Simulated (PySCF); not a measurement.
Consider C₆H₁₃ClOSi.

The calculation's input:

```
{"job": {"kind": "nmr", "xc": "PBE0", "basis": "pcSseg-1"}, "charge": 0, "multiplicity": 1}
C     -2.848521    -0.595516    -0.591536
C     -1.963837     0.576788    -0.186915
C     -0.556939     0.119772     0.206915
C      0.277491     1.288058     0.750242
Si     2.036145     0.698677     1.149015
C      2.404183    -0.470961    -0.320239
Cl     2.928313     0.552228    -1.694636
C      1.155458    -1.246448    -0.723932
O      0.028029    -0.451317    -0.949302
H     -2.396257    -1.124943    -1.425532
H     -3.833261    -0.244245    -0.889889
H     -2.966398    -1.290591     0.237409
H     -1.872121     1.269971    -1.024058
H     -2.407239     1.108833     0.656592
H     -0.635268    -0.659115     0.986481
H     -0.219248     1.706384     1.624681
H      0.302064     2.066984    -0.013057
H      2.043862    -0.117343     2.372609
H      3.021342     1.773471     1.189830
H      3.217688    -1.174078    -0.143163
H      0.952134    -1.987162     0.069484
H      1.321971    -1.780062    -1.665339
```

Launched as:

```sh
OMP_NUM_THREADS=1 python probes_run.py task.json out
```

Geometry: GFN2-xTB.

Computed with PySCF 2.14.0, PBE0/pcSseg-1, SCF density, gas phase, non-relativistic.

Question: Predict the electron density and electron localisation function between the atoms.

Answer: C–C (1.52 Å): ρ is about 1.6 e/Å³ halfway; the ELF peaks at about 0.95 between the atoms, as expected for a shared electron pair.
C–Si (1.90 Å): the density is about 0.93 e/Å³ at the midpoint; the ELF peaks at about 0.95 between the atoms; a shared electron pair.
C–H (1.09 Å): the density is about 2 e/Å³ at the midpoint; the ELF climbs to about 1 towards the hydrogen, as it does in any bond to H: an ordinary covalent bond to hydrogen.

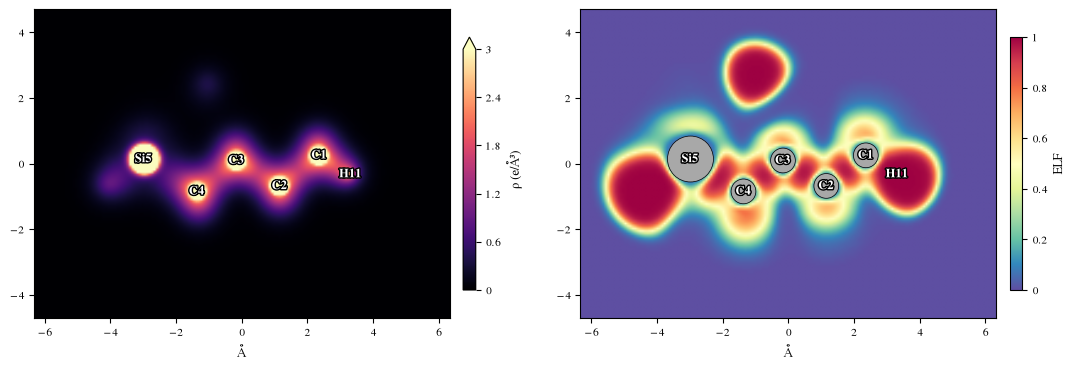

Computed electron density and electron localisation function on the plane of atoms C2, C1 and H11, in this order. Grey discs cover the atomic cores in the ELF map. 

Run time: the PBE0/pcSseg-1 NMR shielding run behind this (22 atoms in its input) took 61 s on one thread of Arm Neoverse V2, with a peak memory of 1.1 GiB. The host was shared with other jobs, which can slow a run.
